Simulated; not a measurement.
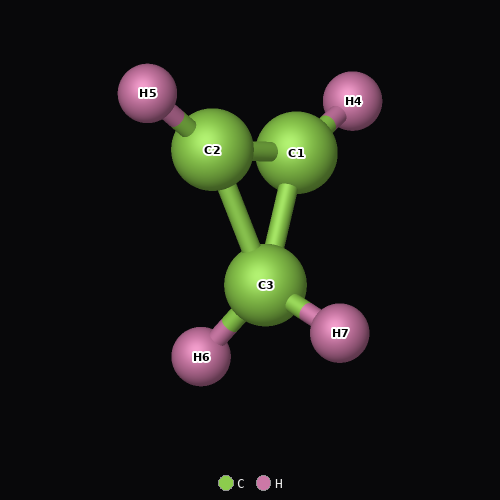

The system is C₃H₄ (SMILES C1=CC1) with the probe H2O; the picture shows it without the atoms that are moved over the map. 
- The probe is moved over a plane parallel to the molecule's main plane, 3.43 Å above it.
- Coordinates scanned: (1) x of the probe's H atom; (2) y of the probe's H atom.
- Nothing is relaxed (molecule and probe rigid, the probe upright with H nearest the plane).
- The scan uses a 9 × 9 grid; 60 points were computed and 21 follow by symmetry.
- Points are written as (first, second).
- All energies are given in meV relative to the lowest grid point.
- All numbers below come from RKS PBE-D4/def2-SVPD.

Range: x of the probe's H atom from −2.56 to 2.56 Å; y of the probe's H atom from −2.56 to 2.56 Å.

What will the energy surface look like?

The lowest grid point is at (−0.64 Å, 0.00 Å). No other kind of well shows on this grid. The highest grid point, (−2.56 Å, −2.56 Å), lies 53.7 meV above the lowest. Fitted over the points near the minimum, the curvatures are about 0.02 and 0.028 eV/Å² along the soft and the stiff direction.

```
y of the probe's H atom ↓, x of the probe's H atom →  −2.56  −1.92  −1.28  −0.64  0.00  0.64  1.28  1.92  2.56
                                                2.56   53.7   50.1   46.8   44.6  43.7  43.8  45.0  47.4  50.5
                                                1.92   46.0   40.0   34.9   32.1  31.9  33.3  36.0  40.0  45.2
                                                1.28   37.1   28.3   21.1   17.8  18.8  22.3  27.1  32.9  39.6
                                                0.64   29.8   18.5    9.1    5.2   7.9  14.0  20.7  28.0  34.6
                                                0.00   27.0   14.6    4.1    0.0   3.4  10.7  17.9  25.4  31.3
                                               −0.64   29.8   18.5    9.1    5.2   7.9  14.0  20.7  28.0  34.6
                                               −1.28   37.1   28.3   21.1   17.8  18.8  22.3  27.1  32.9  39.6
                                               −1.92   46.0   40.0   34.9   32.1  31.9  33.3  36.0  40.0  45.2
                                               −2.56   53.7   50.1   46.8   44.6  43.7  43.8  45.0  47.3  50.5
```

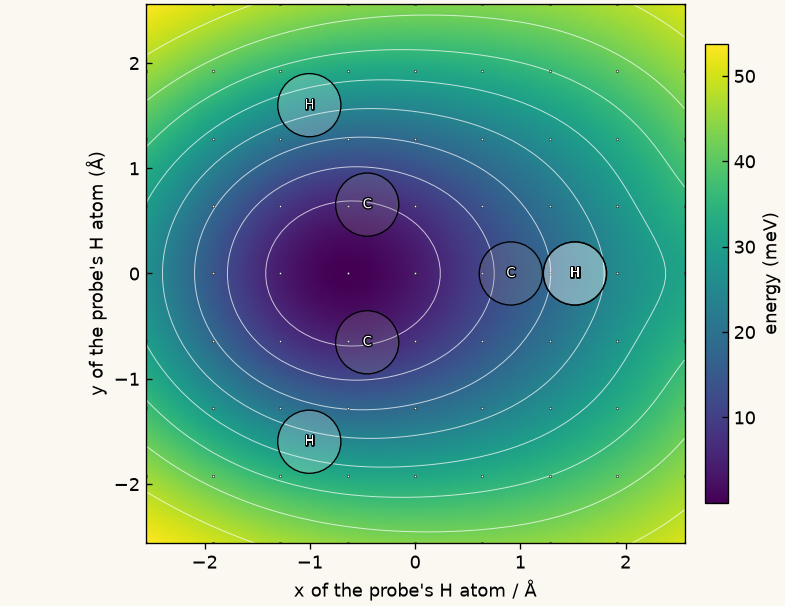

Drawn: a smooth colour map with a few white contour lines, dots at the grid points, labelled circles for the molecule's atoms, projected on the plane. Between grid points the surface is interpolated.

Each point was launched as `dft run input.yaml --threads 1 --pin off --max-ram 2560MiB --backend cpu --events-out ev --progress --plain --runs-dir out`. Time for the 60 points that were run: 6.3 min on 1 thread of Intel(R) Xeon(R) Platinum 8259CL CPU @ 2.50GHz (Skylake/Cascade Lake), on a shared host.
